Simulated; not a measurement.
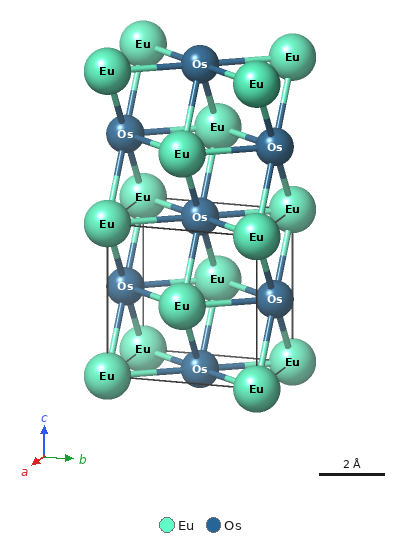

Figure 1. The structure (ball-and-stick view of the reduced cell, repeated 1 × 1 × 2, seen slightly off an axis). An atom can appear more than once, as a periodic image.

# EuOs: single-point calculation

System: EuOs (4 atoms in the cell).
Method: DFT PBE, scalar-relativistic, plane waves, PAW, spin-polarised.

The structure was built on a prototype by a generator; it need not be a known phase. It belongs to a series of runs on one base structure; here: antiferromagnetic, doubled cell, propagation vector (0, 1/2, 1/2). Figures and captions count atoms from 1; the log counts them from 0 in places.

## Input file
```yaml
crystal:
  lattice:
    - [3.4560940622, 0.0, 0.0]
    - [0.0, 3.4560940622, 3.4560940622]
    - [0.0, 0.0, 6.9121881244]
  atoms:
    - { symbol: Eu, position: [0.0, 0.0, 0.0], spin: 7.0 }
    - { symbol: Os, position: [0.5, 0.5, 0.0] }
    - { symbol: Eu, position: [0.0, 0.0, 0.5], spin: -7.0 }
    - { symbol: Os, position: [0.5, 0.5, 0.5] }
basis:
  ecutwfc: 420
  ecutrho_ratio: 4
kpoints:
  mp_grid: { grid: [10, 10, 5] }
hamiltonian:
  xc: pbe
scf:
  occupations: { method: gaussian, width: 0.05 }
output:
  forces: true
  stress: true
  eigenvalues: true
  populations: true
magnetization:
  spin_polarized: true
```

Machine: 2 threads of Arm Neoverse V2, 24 GiB of memory available, shared host.

Command:
```bash
dft run input.yaml --threads 2 --pin off --max-ram 2662MiB --backend cpu --events-out ev --progress --plain --runs-dir out
```

## Output
```
Eu: projections on atomic orbitals take those of the free atom [Kr 4d10] 4f7 5s2 5p6 5d0 6s2, of charge +0.00 (hamiltonian.pseudopotentials.projection_atoms); the dataset's partial waves leave at most 1.0e-3 of an orbital's norm unspanned inside its sphere
Engine: dft, aarch64-unknown-linux-gnu
Pseudopotentials: kind: paw
Pseudopotential: Eu, paw, valence charge 17, recommended cutoff 420 eV (normal), Eu.paw
Pseudopotential: Os, paw, valence charge 16, recommended cutoff 420 eV (normal), Os.paw
Functional definition: PBE
  parameter kappa = 0.804
  parameter beta = 0.06672455060314922
  exchange = pbe_x(kappa = kappa, mu = beta*pi^2/3)
  correlation = pbe_c(beta = beta)
Crystal: 4 atoms, lattice volume = 82.563 Å³
Basis set: ecut = 420 eV, 1583 PW (Γ), exchange–correlation on 48×72×96 points (8 copies of the dense FFT grid, shifted against one another)
Bands: 48, of which v1, the nominal top of the filled ones, is band 33 counted from 1 (32 counted from 0)
Symmetry: 16 space group operations
Space group: P4/mmm (ITA 123), of the structure as read, at distance tolerance 4.4e-5 Å
Magnetic group: BNS 123.349 (UNI 1009), of the structure as read, at distance tolerance 4.4e-5 Å
k-points: 72 of 500
Non-local potential: Eu, projectors of the file, l = 0: 3, l = 1: 2, l = 2: 2, l = 3: 3
Non-local potential: Os, projectors of the file, l = 0: 3, l = 1: 2, l = 2: 2, l = 3: 1
PAW form: soft (Blöchl's): semilocal exchange-correlation on the pseudo side does not see the compensation charge
PAW one-centre angular grid: Eu, 590 points (default); XC on 64 Gauss nodes
PAW one-centre angular grid: Os, 590 points (default); XC on 64 Gauss nodes
Initial density: superposition of atomic densities (chi_scale 0.1, normalization cell)
Starting moments: Σ|m| = 14 μB on 2 of 4 sites
Starting magnetic order: antiferromagnet; a translation exchanges its spin sublattices: spin-degenerate at every k-point
Initial wavefunctions: pseudopotential atomic-orbital guess
Functional: x = pbe(κ = 0.804, μ = 0.2195149727645171), c = pbe(β = 0.06672455060314922)
iter 1 solved again at ethr=9.31e-4 eV; its pass at ethr=3.10e-3 eV (dr2=6.14e-1 eV) is discarded
SCF iter   1: F=—  HF=-40299.333958 eV  |F-HF|=—  |Δ(HF+E_count)|=         —  Δρ=2.50e-2 (↑2.50e-2 ↓2.50e-2)  dr2=6.16e-1  dr2_m=1.74e-1  M=0.000 μB ∫|m|=13.009 μB  β_m=0.30  ethr=9.31e-4  ⟨swp⟩=2.6  Hψ=15521  notcnv=0
Mixer restart at iter 1: flushing history
preconditioner: auto → Kerker (q_TF=auto, 2.628 Å⁻¹)  [metal: Δε(μ)=0.004 eV  Ē_g=9.050 eV  σ=0.050 eV  W_gap=0.05  n_scr=30 (ndim 8)  ℏωp=27.7 eV  f_vac=0.000  D(μ)=11.03/eV (n_scr^D=160)]
spin=Collinear: Kerker preconditioning applied to the charge; magnetization (m = ρ↑ − ρ↓) channel mixes plain (no charge-response kernel on spin).
SCF iter   2: F=—  HF=-40299.416689 eV  |F-HF|=—  |Δ(HF+E_count)|=   8.27e-2  Δρ=1.80e-2 (↑1.80e-2 ↓1.80e-2)  dr2=3.07e-1  dr2_m=9.60e-2  M=0.000 μB ∫|m|=13.030 μB  β_m=0.63  ethr=9.31e-4  ⟨swp⟩=2.0  Hψ=4467  notcnv=0
SCF iter   3: F=—  HF=-40299.551649 eV  |F-HF|=—  |Δ(HF+E_count)|=   1.35e-1  Δρ=2.92e-3 (↑2.92e-3 ↓2.92e-3)  dr2=1.24e-2  dr2_m=2.26e-3  M=0.000 μB ∫|m|=13.076 μB  β_m=0.65  ethr=4.65e-4  ⟨swp⟩=4.0  Hψ=7484  notcnv=0
SCF iter   4: F=—  HF=-40299.567600 eV  |F-HF|=—  |Δ(HF+E_count)|=   1.60e-2  Δρ=3.82e-3 (↑3.82e-3 ↓3.82e-3)  dr2=1.93e-2  dr2_m=5.33e-3  M=0.000 μB ∫|m|=13.131 μB  β_m=0.65  ethr=1.87e-5  ⟨swp⟩=2.0  Hψ=6400  notcnv=0  defer=35
SCF iter   5: F=—  HF=-40299.598889 eV  |F-HF|=—  |Δ(HF+E_count)|=   3.13e-2  Δρ=1.74e-3 (↑1.74e-3 ↓1.74e-3)  dr2=4.79e-3  dr2_m=9.02e-4  M=0.000 μB ∫|m|=13.162 μB  β_m=0.78  ethr=1.87e-5  ⟨swp⟩=2.1  Hψ=6162  notcnv=0  defer=689
SCF iter   6: F=—  HF=-40299.609704 eV  |F-HF|=—  |Δ(HF+E_count)|=   1.08e-2  Δρ=9.31e-4 (↑9.31e-4 ↓9.31e-4)  dr2=2.72e-3  dr2_m=2.21e-4  M=0.000 μB ∫|m|=13.199 μB  β_m=0.89  ethr=7.26e-6  ⟨swp⟩=2.0  Hψ=5604  notcnv=0  defer=701
SCF iter   7: F=—  HF=-40299.611089 eV  |F-HF|=—  |Δ(HF+E_count)|=   1.39e-3  Δρ=3.42e-4 (↑3.42e-4 ↓3.42e-4)  dr2=2.37e-4  dr2_m=4.52e-5  M=0.000 μB ∫|m|=13.203 μB  β_m=0.95  ethr=4.12e-6  ⟨swp⟩=2.0  Hψ=5355  notcnv=0  defer=701
SCF iter   8: F=—  HF=-40299.611293 eV  |F-HF|=—  |Δ(HF+E_count)|=   2.04e-4  Δρ=3.72e-5 (↑3.72e-5 ↓3.72e-5)  dr2=2.10e-6  dr2_m=3.61e-7  M=0.000 μB ∫|m|=13.208 μB  β_m=0.97  ethr=3.58e-7  ⟨swp⟩=2.0  Hψ=5410  notcnv=0  defer=701
SCF iter   9: F=—  HF=-40299.614597 eV  |F-HF|=—  |Δ(HF+E_count)|=   3.30e-3  Δρ=2.21e-5 (↑2.21e-5 ↓2.21e-5)  dr2=8.54e-7  dr2_m=1.75e-7  M=0.000 μB ∫|m|=13.208 μB  β_m=0.99  ethr=3.18e-9  ⟨swp⟩=3.0  Hψ=6204  notcnv=0  defer=701
SCF iter  10: F=—  HF=-40299.614598 eV  |F-HF|=—  |Δ(HF+E_count)|=   9.78e-7  Δρ=6.33e-6 (↑6.33e-6 ↓6.33e-6)  dr2=1.02e-7  dr2_m=1.26e-8  M=0.000 μB ∫|m|=13.208 μB  β_m=0.99  ethr=1.29e-9  ⟨swp⟩=2.0  Hψ=5258  notcnv=0  defer=701
SCF iter  11: F=—  HF=-40299.614598 eV  |F-HF|=—  |Δ(HF+E_count)|=   7.46e-8  Δρ=1.04e-6 (↑1.04e-6 ↓1.04e-6)  dr2=3.76e-9  dr2_m=1.95e-10  M=0.000 μB ∫|m|=13.207 μB  β_m=1.00  ethr=1.55e-10  ⟨swp⟩=2.0  Hψ=5278  notcnv=0  defer=701
SCF iter  12: F=-40299.614598 eV  HF=-40299.614598 eV  |F-HF|=2.86e-8  |Δ(HF+E_count)|=   1.22e-9  Δρ=3.82e-6 (↑3.82e-6 ↓3.82e-6)  dr2=2.80e-8  dr2_m=5.24e-9  M=0.000 μB ∫|m|=13.207 μB  ethr=5.70e-12  ⟨swp⟩=9.2  Hψ=16708  notcnv=0
SCF 1 converged in 12 iterations: F = -40299.614598 eV  dr2 = 2.80e-8
  greatest PAW one-centre occupation: 1.000 electrons in one spin orbital (limit 2), on the Eu atom at site 2 (counted from 0), in its partial waves of l = 0
```

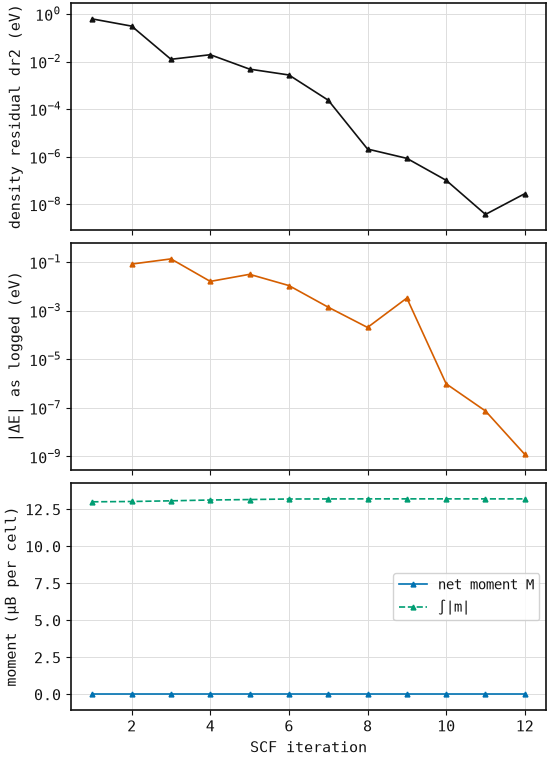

Figure 2. Convergence of the self-consistent field: density residual dr2, size of the energy change and magnetic moment against the SCF iteration. The residual comes down, with one marked jump up, by a factor of about 7, at step 12. The net moment stays at 0.0 μB per cell.

```
WARN: an SCF from ferromagnetic starting moments (-7.00, 0.00, -7.00, 0.00 Bohr magnetons, atom by atom) was not made, by what the run has read of turns of its moments that order reads lower: the deck asks for what bars it, or types moments that do (magnetization.spin_polarized, in the input reference, names some of the keys), or the run goes by scf.lower_state_search: light, the default, which as a rule tries one only behind a close that has lost an order of both signs, or on which an open d or half-filled 4f shell of a PAW file has lost a moment that was set nearer to Hund's than to what is left; or, under a Hubbard U, one that names an f shell that the input leaves bare beside given moments, or a larger moment for a shell of low spin that is given one. standard, with a start from the atoms, tries one behind each close (in a relaxation, ahead of its steps or at their end). To set out from that order, type those moments (crystal.atoms[].spin; where shells were raised to Hund's moment, beside crystal.symmetry.detect: false) under scf.lower_state_search: light. The bands of the close that named these starting moments, or of the one ahead of a search that led to it (under cold or Methfessel-Paxton smearing those of the Gaussian ahead of it) read a cost of -91.68 meV for the turn to them, carried on from a small turn
SCF converged after 12 iterations
Magnetization: 0.0000 μB (33.0000 up, 33.0000 down)
Absolute magnetization: 13.2091 μB (∫|ρ↑−ρ↓|, with the PAW one-centre terms)
Spin contamination: 6.6352 ħ² per cell (⟨S²⟩ above its minimum at these occupations)
Per-site moments (μB) at R_I (Å): [(6.352639364619249, 1.234639417990174), (7.570803449228644e-16, 1.234639417990174), (-6.352639364619249, 1.234639417990174), (-7.570803449228644e-16, 1.234639417990174)]
Free energy (F): -40299.614598 eV
Harris-Foulkes:  -40299.614598 eV  (|F-HF|=2.86e-8)
Internal energy: -40299.602761 eV  (E = F + TS)
E sigma→0 (E₀):  -40299.608680 eV
Entropy (-TS):   -0.011837 eV (-2.959 meV/atom)
Fermi energy:    17.537408 eV
--- Per-component energies (eV) ---
  E_band       = -135.644671
  E_kinetic    = 1862.601437
  E_local      = -5165.257276  (includes V_loc(G=0)·N_el)
  E_nonlocal   = 889.008801
  E_hartree    = 2046.369848
  E_xc         = -901.426717
  E_vxc        = -991.100125  (∫ρ·V_xc dr)
  E_paw        = -30770.575721  (= ΣΔE_a)
  E_vpaw       = -823.630236  (= ΣTr[D̂ρ^β])
  E_aug_tail   = -0.000107  (compensation charges beyond the density's cutoff)
  E_ewald      = -8260.323027
  E_smearing   = -0.011837  (= −TS)
  E_closure    = -0.000000  (closes the sum)
  Σ components = -40299.614598   (vs F -40299.614598, Δ=0.00e0)
--- Forces (eV/Å), atoms counted from 1 ---
  atom   1  Eu     0.00000000     0.00000000     0.00000000
  atom   2  Os    -0.00000000    -0.00000000     0.00000000
  atom   3  Eu    -0.00000000    -0.00000000     0.00000000
  atom   4  Os     0.00000000     0.00000000    -0.00000000
  max |Σ_I F_I| component: 1.58e-29 eV/Å
--- Stress (GPa, compression-positive) ---
        0.164236      -0.000000       0.000000
       -0.000000      -0.085812       0.000000
        0.000000       0.000000      -0.085812
  P = ⅓ Tr σ = -0.0025 GPa (-0.025 kbar)
--- Band table (eV; the first three rows and the last of 144) ---
  k-point 0 ↑: bands = ["-67.3440", "-67.3422", "-26.8527", "-26.8527", "-26.7947", "-26.7875", "-26.7732", "-26.7732", "-23.1308", "-20.2934", "-1.9108", "-1.9108", "-1.4939", "0.2611", "0.2611", "0.6576", "11.6551", "13.4350", "14.1782", "14.1898", "14.5857", "15.7995", "15.7995", "16.9608", "16.9608", "17.0834", "17.0931", "17.0931", "17.0952", "17.1023", "17.1023", "17.1339", "17.1487", "18.5008", "18.7441", "20.4535", "20.4535", "21.4460", "21.4558", "21.4558", "21.5045", "21.5957", "21.6379", "21.6461", "21.8481", "21.8481", "22.5916", "25.2192"]
  k-point 1 ↑: bands = ["-67.3438", "-67.3424", "-26.8523", "-26.8512", "-26.7940", "-26.7881", "-26.7768", "-26.7748", "-23.1267", "-20.2908", "-1.9262", "-1.8970", "-1.4986", "0.1902", "0.2343", "0.6487", "12.1017", "13.6702", "14.3585", "14.4795", "14.7622", "15.8971", "16.0445", "16.7566", "16.8648", "16.9248", "16.9425", "17.0834", "17.0838", "17.1439", "17.1896", "17.1907", "17.5121", "17.8367", "18.1217", "20.3708", "20.9686", "21.1006", "21.3545", "21.3829", "21.4616", "21.6318", "21.6546", "21.6600", "21.8220", "21.8869", "22.3500", "23.7960"]
  k-point 2 ↑: bands = ["-67.3434", "-67.3429", "-26.8513", "-26.8485", "-26.7921", "-26.7899", "-26.7828", "-26.7774", "-23.1200", "-20.2864", "-1.9502", "-1.8740", "-1.5062", "0.0784", "0.1905", "0.6344", "13.1702", "13.9003", "14.7499", "15.0370", "15.2751", "16.1626", "16.3576", "16.3654", "16.4522", "16.5278", "16.8615", "17.0116", "17.0203", "17.1283", "17.1414", "17.2247", "17.2543", "17.6649", "17.9253", "20.0296", "20.6330", "20.9841", "21.2123", "21.3642", "21.5709", "21.6189", "21.6788", "21.6954", "21.7904", "21.8149", "21.8715", "22.2617"]
  k-point 71 ↓: bands = ["-67.3422", "-67.3422", "-26.8667", "-26.8322", "-26.8322", "-26.8221", "-26.7967", "-26.7518", "-23.0789", "-20.2306", "-2.1877", "-1.8696", "-1.8696", "-0.1850", "0.3687", "0.3687", "13.4377", "13.4377", "14.5514", "14.5944", "15.7623", "15.8020", "15.8020", "15.8370", "16.9733", "17.0062", "17.0535", "17.0535", "17.0943", "17.1476", "17.1476", "18.4994", "18.4994", "18.7451", "18.7451", "20.0787", "20.4938", "20.4938", "21.0100", "21.3469", "21.4497", "21.6531", "21.6531", "21.9686", "21.9686", "22.0188", "22.2567", "22.5911"]
--- Löwdin populations: 4 sites ---
  site symbol       q [e]    m [muB]
     0     Eu     17.3641     6.5406
     1     Os     15.5739    -0.0000
     2     Eu     17.3641    -6.5406
     3     Os     15.5739    -0.0000
  spilling = 0.001878 (of n_electrons = 66.000000)
```

## File populations.tsv
```
# site	symbol	l	j	q_up	q_dn
# orbitals = lowdin
# n_electrons = 66.000000
# spilling = 0.001878
# projection_atom_Eu: [Kr 4d10] 4f7 5s2 5p6 5d0 6s2
0	Eu	0_5S	-	0.946674	0.952569
0	Eu	0_6S	-	0.293944	0.266095
0	Eu	1_5P	-	2.971668	2.964230
0	Eu	2_5D	-	1.272862	1.133497
0	Eu	3_4F	-	6.467207	0.095341
1	Os	0_5S	-	0.978148	0.978148
1	Os	0_6S	-	0.340723	0.340723
1	Os	1_5P	-	2.980794	2.980794
1	Os	2_5D	-	3.487296	3.487296
2	Eu	0_5S	-	0.952569	0.946674
2	Eu	0_6S	-	0.266095	0.293944
2	Eu	1_5P	-	2.964230	2.971668
2	Eu	2_5D	-	1.133497	1.272862
2	Eu	3_4F	-	0.095341	6.467207
3	Os	0_5S	-	0.978148	0.978148
3	Os	0_6S	-	0.340723	0.340723
3	Os	1_5P	-	2.980794	2.980794
3	Os	2_5D	-	3.487296	3.487296
```

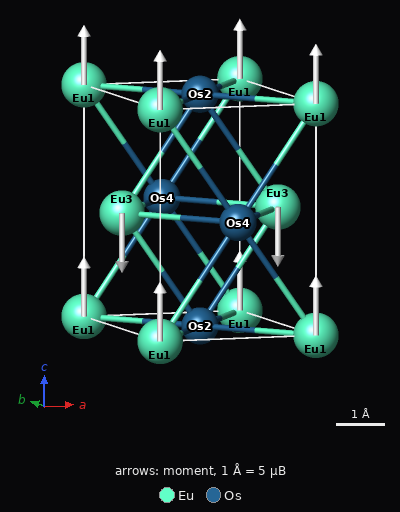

Figure 3. Magnetic moments of the sites as white arrows (ball-and-stick view of the reduced cell, seen slightly off an axis; atoms are numbered from 1 in the order of the input); small moments hardly show. The run is collinear, so the axis drawn is arbitrary. Site moments: Eu1 (6.35 μB); Eu3 (−6.35 μB). They are counted near the atoms and needn't add up to the moment of the cell.

## Key numbers

| quantity | value |
| --- | --- |
| outcome | converged |
| space group (tolerance 0.01 Å) | Pm-3m (221) |
| electrons treated | 66 |
| free energy | −40299.6146 eV |
| Fermi energy | 17.537 eV |
| gap on the k-point mesh | none (metallic) |
| net moment of the cell | 0.00 μB |
| integrated absolute moment | 13.21 μB |
| pressure | 0.00 GPa |
| largest force (length of the vector) | under 0.001 eV/Å |
| wall time | 20 s (CPU time 39 s) |
| peak memory | 0.7 GiB |

## Notes

The electronic state found may not be the lowest one. The program warns: another magnetic order may lie lower. Spin–orbit coupling is left out, which matters for Os.
